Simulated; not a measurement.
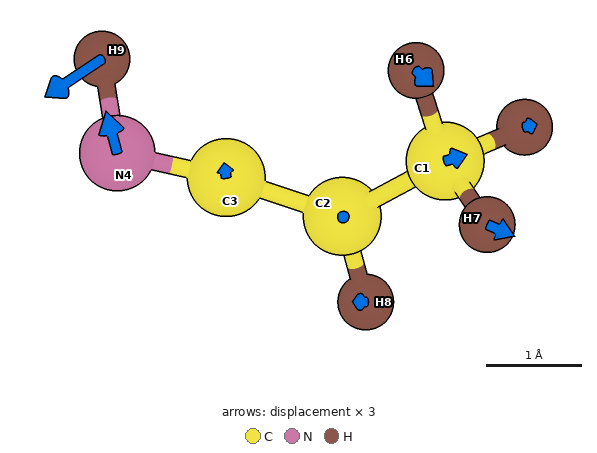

A relaxation of C$_{3}$H$_{5}$N (coarse preliminary run). The starting structure is drawn; blue arrows show the displacements, magnified 3 times. The two geometries are superimposed by the best rigid fit.

Style: ball-and-stick. Shown at a tilt.

The start comes from a force field.

These are results of an electronic-structure code, RKS PBE-D4/def2-SVP, not measurements.

Input file:
```yaml
crystal:
  periodic: [false, false, false]
  atoms:
    - {symbol: C, position_ang: [-0.002900, 0.574500, -1.081800]}
    - {symbol: C, position_ang: [0.272100, -0.532900, -0.204000]}
    - {symbol: C, position_ang: [0.158000, -0.512800, 1.078400]}
    - {symbol: N, position_ang: [0.195800, -0.493100, 2.257000]}
    - {symbol: H, position_ang: [-0.807300, 0.314800, -1.842300]}
    - {symbol: H, position_ang: [-0.436100, 1.492000, -0.532200]}
    - {symbol: H, position_ang: [0.869800, 0.940800, -1.633400]}
    - {symbol: H, position_ang: [0.685000, -1.415900, -0.683400]}
    - {symbol: H, position_ang: [-0.845900, -0.413800, 2.624600]}
basis:
  gaussian: {orbitals: def2-SVP}
hamiltonian: {xc: pbe, dispersion: d4}
relax: {f_tol: 0.03, max_steps: 200}
```

Run as
```bash
dft run in.yaml --threads 2 --pin off --events-out ev --progress --plain --max-ram 4352MiB
```

> Which element moves most?

Hydrogen: up to 0.30 Å, against 0.16 Å for nitrogen.

> What happened in the run?

The atom that moves furthest after the best rigid fit is H9 (0.30 Å). Largest moves by element: H 0.30 Å, N 0.16 Å, C 0.09 Å. Near-neighbour distances that change, for instance: N4–H9 1.108 → 1.035 Å, C1–C2 1.440 → 1.508 Å, C3–N4 1.179 → 1.238 Å, C1–H6 1.154 → 1.107 Å. Among the angles between lasting bonds that change: C3–N4–H9 107.6° → 115.1°, H5–C1–H6 103.6° → 107.7°, C1–C2–H8 115.4° → 118.7°. After 8 accepted moves (10 points after the start) the energy has fallen by 0.645 eV. Largest force component: 6.5 eV/Å at the start, 0.024 eV/Å at the end. The line search rejected the trial steps at points 5, 8 of the run, counted from 0.

A run of the calculation behind this (9 atoms in its input) took 14 s on 2 threads of Arm Neoverse V1. The host was shared, and the program was a development build.
